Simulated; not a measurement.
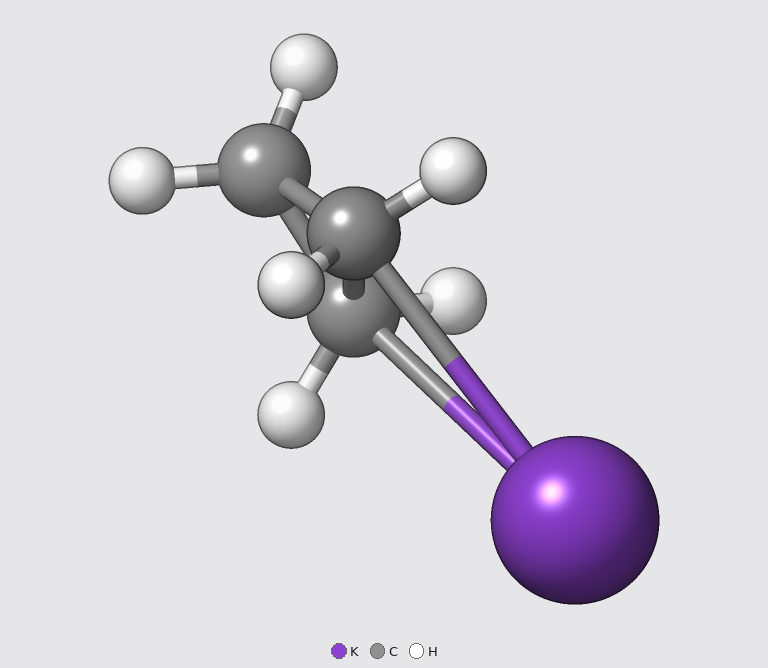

State: charge +1, singlet. Geometry: a pair of rigid molecules at a changed separation. Level of theory: RKS B3LYP-D4/def2-TZVPPD.

Predict the main results.

The species is C₃H₆K⁺.
- dispersion correction: −22.5 kJ/mol

Run time: the B3LYP-D4/def2-TZVPPD run behind this (10 atoms in its input) took 2.3 s (wall time) on 4 threads of Intel Xeon Platinum 8488C. The host was shared, and the program was a development build.
